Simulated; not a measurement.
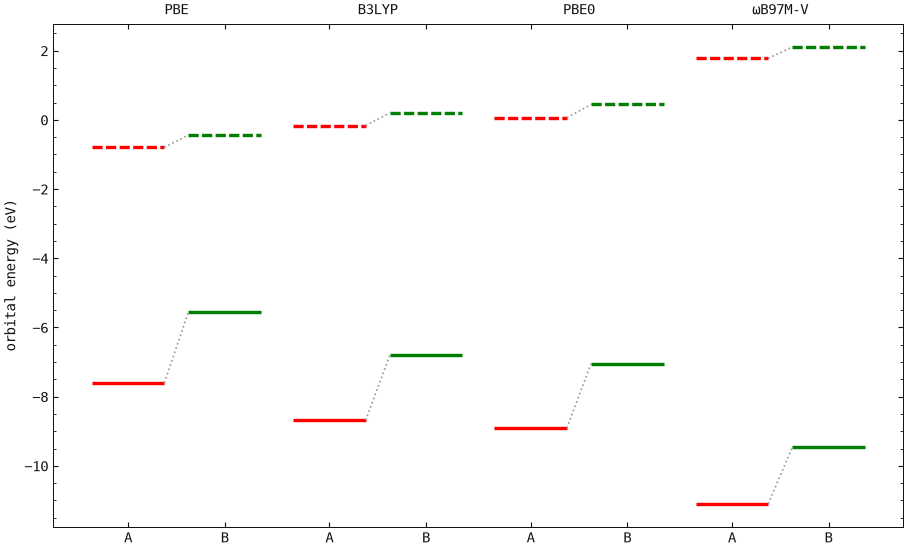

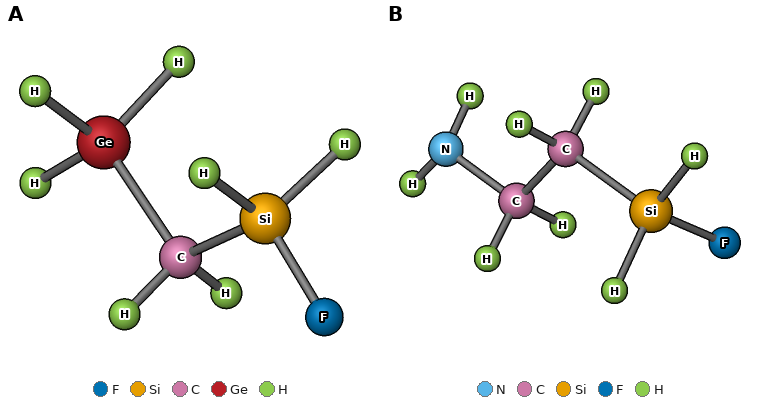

One change: A, CH₇FGeSi (SMILES F[SiH2][CH2][GeH3]), becomes B, C₂H₈FNSi (SMILES NCC[SiH2]F). GeH₃ on C is replaced by CH₄N (bound through C). HOMO (solid) and LUMO (dashed) computed in def2-TZVPP at PBE0-D4/def2-TZVP geometries, both minima by their frequencies, gas phase. Empty levels above zero depend strongly on the basis.

Q: What does the change do to HOMO and LUMO?

A: PBE: the HOMO rises by 2.06 eV, the LUMO rises by 0.36 eV, and the separation goes from 6.81 to 5.10 eV. B3LYP: the HOMO rises by 1.88 eV, the LUMO rises by 0.37 eV, and the separation goes from 8.52 to 7.01 eV. PBE0: the HOMO rises by 1.86 eV, the LUMO rises by 0.38 eV, and the separation goes from 8.97 to 7.49 eV. ωB97M-V: the HOMO rises by 1.63 eV, the LUMO rises by 0.33 eV, and the separation goes from 12.88 to 11.57 eV.

Q: Do the functionals agree on the effect?

A: They agree on the direction for both levels; the HOMO shift lies between 1.63 and 2.06 eV and the LUMO shift between 0.33 and 0.38 eV, while the separations themselves differ by up to 6.5 eV between functionals.

Known limits of this run: one conformer of each flexible molecule.
